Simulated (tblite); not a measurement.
## Run report: C₉H₆F, geometry relaxation

System: C₉H₆F, multiplicity 2.
Method: GFN2-xTB geometry optimisation, gas phase (tblite 0.8.0).

It belongs to a series of runs on one base structure; here: H removed from sp2 C.

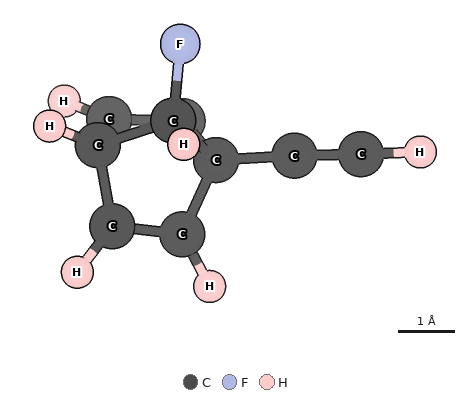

Fig. 1: The structure as given in the input (ball-and-stick view, seen on its broad side). Bond lengths as drawn: C–C 1.20 to 1.54 Å, C–F 1.38 Å and C–H 1.07 to 1.10 Å.

**Input file**
```
{"job": {"kind": "relax", "xc": "GFN2-xTB", "basis": "xTB"}, "charge": 0, "multiplicity": 2}
C      2.975700     0.990700     0.709300
C      1.890900     0.639300     0.338000
C      0.625000     0.178500    -0.093000
C      0.156000     0.726100    -1.409800
C     -1.156700     0.387700    -1.426100
C     -1.548800    -0.166200    -0.114900
C     -0.905100    -1.495600    -0.005100
C      0.411400    -1.273000    -0.127900
C     -0.550300     0.610100     0.771000
F     -0.803600     1.967800     0.720000
H      3.944300     1.320300     1.020300
H     -1.837800     0.500000    -2.274300
H     -2.575800    -0.093900     0.178500
H     -1.329500    -2.471700     0.147800
H      1.193300    -2.027800    -0.244700
H     -0.496500     0.216800     1.799400
```

The first line tells a small driver script what to run in tblite; the rest is the geometry in Å.

Run on 1 CPU thread, shared host.

Launched with:
```bash
OMP_NUM_THREADS=1 python <driver script> task.json out
```

**Output**
```
step      E/eV     max force
  0    -729.37632    3.412
  1    -729.67952    1.773
  2    -729.72244    1.998
  3    -729.76313    1.740
  4    -729.82558    0.659
  5    -729.85225    0.415
  6    -729.86437    0.260
  7    -729.87277    0.249
  8    -729.88097    0.342
  9    -729.88823    0.192
 10    -729.89549    0.180
 11    -729.90099    0.170
 12    -729.90454    0.146
 13    -729.90703    0.101
 14    -729.90886    0.097
 15    -729.91031    0.092
 16    -729.91141    0.085
 17    -729.91223    0.062
 18    -729.91284    0.051
 19    -729.91322    0.036
 20    -729.91345    0.036
 21    -729.91359    0.033
 22    -729.91371    0.025
 23    -729.91382    0.024
 24    -729.91394    0.031
 25    -729.91410    0.036
 26    -729.91431    0.044
 27    -729.91456    0.043
 28    -729.91481    0.039
 29    -729.91504    0.039
 30    -729.91528    0.053
 31    -729.91550    0.045
 32    -729.91568    0.034
 33    -729.91581    0.029
 34    -729.91592    0.034
 35    -729.91600    0.029
 36    -729.91605    0.018
 37    -729.91608    0.017
 38    -729.91611    0.018
 39    -729.91615    0.022
 40    -729.91618    0.014
 41    -729.91621    0.012
 42    -729.91623    0.012
 43    -729.91625    0.016
 44    -729.91627    0.013
 45    -729.91628    0.007
```

**Trajectory as extended XYZ (Å, eV, eV/Å), 7 of the 46 frames kept, from step=0 to step=45**
```
16
Properties=species:S:1:pos:R:3:forces:R:3 step=0 energy=-729.37632
C     2.9757    0.9907    0.7093    0.5350   0.1790   0.1480
C     1.8909    0.6393    0.3380    1.3690   0.1870   0.4960
C     0.6250    0.1785   -0.0930    1.6600   1.3080  -0.2010
C     0.1560    0.7261   -1.4098   -3.0200  -1.1050   0.0000
C    -1.1567    0.3877   -1.4261    1.2450   1.5560  -2.7700
C    -1.5488   -0.1662   -0.1149   -0.6120   0.1430   1.1920
C    -0.9051   -1.4956   -0.0051    1.5070  -1.1200  -0.1540
C     0.4114   -1.2730   -0.1279   -0.2650  -2.2210   0.3730
C    -0.5503    0.6101    0.7710   -0.9050   0.3470  -0.0500
F    -0.8036    1.9678    0.7200    0.2290  -0.5950   0.6950
H     3.9443    1.3203    1.0203   -0.6870  -0.1920  -0.2040
H    -1.8378    0.5000   -2.2743    0.2770   0.0290   0.5680
H    -2.5758   -0.0939    0.1785   -0.6300   0.0830  -0.0260
H    -1.3295   -2.4717    0.1478   -0.3760   0.2210  -0.2460
H     1.1933   -2.0278   -0.2447   -0.3060   0.5440   0.2650
H    -0.4965    0.2168    1.7994   -0.0190   0.6360  -0.0850
16
Properties=species:S:1:pos:R:3:forces:R:3 step=8 energy=-729.88097
C     3.0358    1.0101    0.7213   -0.0850  -0.0280  -0.0700
C     1.9623    0.6459    0.3280    0.0250   0.0290  -0.0810
C     0.6662    0.1929   -0.1074    0.0540   0.0740  -0.0650
C     0.0832    0.6403   -1.4379    0.0290  -0.0490   0.0530
C    -1.2061    0.4091   -1.4922    0.3220  -0.0110   0.1140
C    -1.5678   -0.1773   -0.1078    0.0600   0.0210   0.1250
C    -0.8760   -1.5263   -0.0223   -0.0570   0.0080  -0.0200
C     0.4325   -1.3203   -0.0835    0.0790   0.1410   0.0260
C    -0.5634    0.6119    0.7641   -0.0060   0.0290   0.0250
F    -0.7973    1.9553    0.8118    0.0150  -0.0130  -0.0900
H     3.9842    1.3375    1.0437   -0.1820  -0.0590  -0.0460
H    -1.8922    0.5368   -2.2984   -0.1460   0.0490   0.0080
H    -2.6163   -0.1106    0.1628   -0.0220  -0.0680   0.0170
H    -1.3933   -2.4596    0.0806   -0.0660  -0.0250  -0.1590
H     1.2373   -2.0244   -0.1834   -0.0400   0.0200   0.2040
H    -0.4968    0.2879    1.8091    0.0200  -0.1180  -0.0420
16
Properties=species:S:1:pos:R:3:forces:R:3 step=15 energy=-729.91031
C     3.0304    1.0099    0.7016   -0.0060   0.0070  -0.0090
C     1.9622    0.6538    0.2937    0.0120   0.0160   0.0600
C     0.6671    0.1950   -0.1144    0.0210  -0.0370  -0.0150
C     0.0919    0.6247   -1.4492   -0.0520   0.0130   0.0750
C    -1.1982    0.4126   -1.4882   -0.0050  -0.0270   0.0180
C    -1.5615   -0.1777   -0.1045    0.0300   0.0370   0.0190
C    -0.8728   -1.5254   -0.0280   -0.0420   0.0330  -0.0490
C     0.4369   -1.3155   -0.0545   -0.0450  -0.0260  -0.0410
C    -0.5572    0.6138    0.7626   -0.0130  -0.0030   0.0110
F    -0.7909    1.9556    0.8097   -0.0010  -0.0090  -0.0270
H     3.9680    1.3342    1.0425    0.0010   0.0050  -0.0340
H    -1.9172    0.5599   -2.2633   -0.0310   0.0320  -0.0630
H    -2.6138   -0.1327    0.1648    0.0570   0.0220  -0.0090
H    -1.4143   -2.4513   -0.0022    0.0550  -0.0360   0.0000
H     1.2442   -2.0201   -0.0831    0.0080  -0.0190   0.0680
H    -0.4825    0.2723    1.8012    0.0120  -0.0080  -0.0030
16
Properties=species:S:1:pos:R:3:forces:R:3 step=22 energy=-729.91371
C     3.0307    1.0132    0.6969   -0.0020   0.0030  -0.0060
C     1.9596    0.6525    0.3014    0.0120   0.0010  -0.0010
C     0.6671    0.1913   -0.1129    0.0020  -0.0100  -0.0090
C     0.0876    0.6311   -1.4432    0.0050  -0.0030   0.0080
C    -1.2021    0.4163   -1.4890    0.0140   0.0030   0.0180
C    -1.5615   -0.1780   -0.1063    0.0010   0.0070  -0.0060
C    -0.8752   -1.5275   -0.0384   -0.0150   0.0120   0.0070
C     0.4348   -1.3187   -0.0561   -0.0150  -0.0090   0.0160
C    -0.5560    0.6101    0.7628   -0.0240  -0.0070  -0.0020
F    -0.7883    1.9524    0.8041   -0.0050  -0.0090   0.0100
H     3.9700    1.3384    1.0312    0.0060   0.0110  -0.0200
H    -1.9201    0.5710   -2.2665    0.0180   0.0110   0.0040
H    -2.6110   -0.1267    0.1680    0.0090  -0.0090  -0.0090
H    -1.4055   -2.4601   -0.0154    0.0060   0.0010  -0.0020
H     1.2409   -2.0258   -0.0495    0.0030  -0.0040  -0.0040
H    -0.4786    0.2696    1.8016   -0.0150   0.0020  -0.0040
16
Properties=species:S:1:pos:R:3:forces:R:3 step=30 energy=-729.91528
C     3.0352    1.0221    0.6834    0.0010   0.0020  -0.0220
C     1.9624    0.6468    0.3065    0.0010   0.0080   0.0330
C     0.6678    0.1835   -0.0986   -0.0150   0.0120  -0.0140
C     0.0991    0.6285   -1.4313   -0.0040   0.0050  -0.0120
C    -1.1916    0.4240   -1.4870    0.0090  -0.0200   0.0080
C    -1.5632   -0.1788   -0.1106    0.0060  -0.0060  -0.0160
C    -0.8803   -1.5302   -0.0394   -0.0020   0.0080  -0.0050
C     0.4303   -1.3249   -0.0441   -0.0020   0.0010  -0.0030
C    -0.5621    0.6053    0.7677   -0.0470  -0.0180   0.0150
F    -0.7965    1.9472    0.8125    0.0190  -0.0080  -0.0050
H     3.9792    1.3585    0.9921    0.0070   0.0050  -0.0020
H    -1.9007    0.5963   -2.2688    0.0030  -0.0100   0.0080
H    -2.6151   -0.1300    0.1561    0.0210   0.0110  -0.0110
H    -1.4062   -2.4657   -0.0221   -0.0210   0.0230  -0.0020
H     1.2331   -2.0354   -0.0335    0.0120  -0.0040   0.0000
H    -0.4992    0.2617    1.8056    0.0110  -0.0080   0.0260
16
Properties=species:S:1:pos:R:3:forces:R:3 step=38 energy=-729.91611
C     3.0397    1.0291    0.6678   -0.0010   0.0020   0.0020
C     1.9598    0.6468    0.3196    0.0080  -0.0050  -0.0040
C     0.6671    0.1800   -0.0883   -0.0050   0.0050  -0.0040
C     0.1070    0.6288   -1.4239   -0.0030   0.0010   0.0010
C    -1.1833    0.4250   -1.4866    0.0010   0.0010   0.0060
C    -1.5631   -0.1796   -0.1142    0.0010   0.0040  -0.0010
C    -0.8828   -1.5315   -0.0419   -0.0040   0.0030  -0.0010
C     0.4283   -1.3286   -0.0389   -0.0040   0.0000   0.0020
C    -0.5669    0.5995    0.7733   -0.0170   0.0040   0.0060
F    -0.7969    1.9418    0.8189    0.0040   0.0090   0.0040
H     3.9845    1.3707    0.9684    0.0030   0.0030  -0.0010
H    -1.8902    0.6026   -2.2689    0.0030  -0.0130  -0.0060
H    -2.6164   -0.1288    0.1443    0.0070   0.0040   0.0000
H    -1.4165   -2.4622   -0.0274    0.0010  -0.0030  -0.0060
H     1.2313   -2.0392   -0.0252    0.0010  -0.0040   0.0000
H    -0.5093    0.2545    1.8116    0.0040  -0.0100   0.0020
16
Properties=species:S:1:pos:R:3:forces:R:3 step=45 energy=-729.91628
C     3.0404    1.0319    0.6655    0.0010  -0.0010   0.0010
C     1.9609    0.6450    0.3208   -0.0040   0.0060  -0.0010
C     0.6668    0.1803   -0.0856    0.0000  -0.0020   0.0030
C     0.1082    0.6300   -1.4214    0.0030  -0.0020  -0.0020
C    -1.1817    0.4250   -1.4862    0.0000   0.0010  -0.0040
C    -1.5635   -0.1778   -0.1142   -0.0010  -0.0020  -0.0010
C    -0.8846   -1.5304   -0.0427    0.0010  -0.0030   0.0020
C     0.4266   -1.3284   -0.0372    0.0020  -0.0020  -0.0040
C    -0.5679    0.5991    0.7759    0.0050   0.0020  -0.0010
F    -0.7955    1.9417    0.8251   -0.0020   0.0020   0.0030
H     3.9862    1.3745    0.9619    0.0000   0.0000   0.0000
H    -1.8862    0.5950   -2.2725    0.0010   0.0000  -0.0010
H    -2.6169   -0.1258    0.1425   -0.0030   0.0020   0.0040
H    -1.4183   -2.4613   -0.0328   -0.0010   0.0000  -0.0010
H     1.2290   -2.0398   -0.0234   -0.0010  -0.0020   0.0000
H    -0.5109    0.2499    1.8130    0.0000   0.0000  -0.0010
```

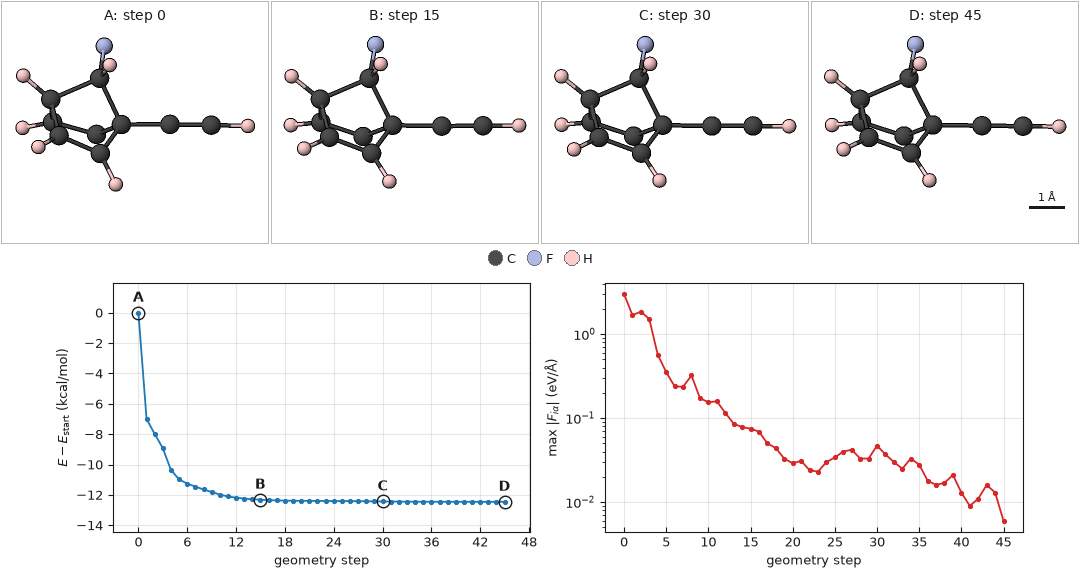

Fig. 2: Frames of the relaxation (ball-and-stick view, seen at a tilt) above the curves, on which the letters mark them (steps are counted from 0).

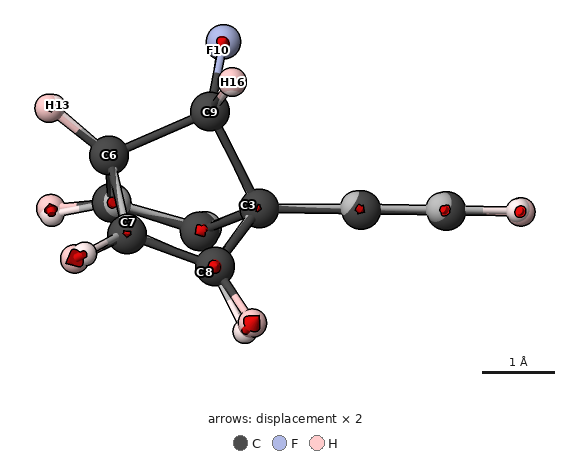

Fig. 3: Start (faint) and end (solid) with the displacements as red arrows, magnified 2 times (ball-and-stick view, seen at a tilt). The two geometries are laid on each other by the best rigid fit. The atom that moves furthest after the best rigid fit is H15 (0.22 Å). By element the largest moves are H 0.22 Å, F 0.11 Å, C 0.11 Å. Among the contacts that change: C5–C6 1.476 → 1.546 Å, C3–C8 1.468 → 1.528 Å, C4–C5 1.356 → 1.308 Å, C3–C9 1.521 → 1.563 Å. Among the angles that change: C3–C4–C5 102.8° → 111.1°, C6–C7–H14 130.8° → 123.5°, F10–C9–H16 113.2° → 106.8°. The energy falls by 12.5 kcal/mol in 45 geometry steps. The largest force component goes from 3 to 0.006 eV/Å. (Atoms are counted from 1 in the order of the input.)

**Results in brief**

```json
{"quantity": "outcome", "value": "converged"}
{"quantity": "total energy", "value": "−729.9163 eV"}
{"quantity": "peak memory", "value": "0.23 GiB"}
```

The GFN2-xTB geometry optimisation behind this (16 atoms in its input) took 0.3 s of wall time on one thread of Arm Neoverse V1. The machine was shared with other jobs.
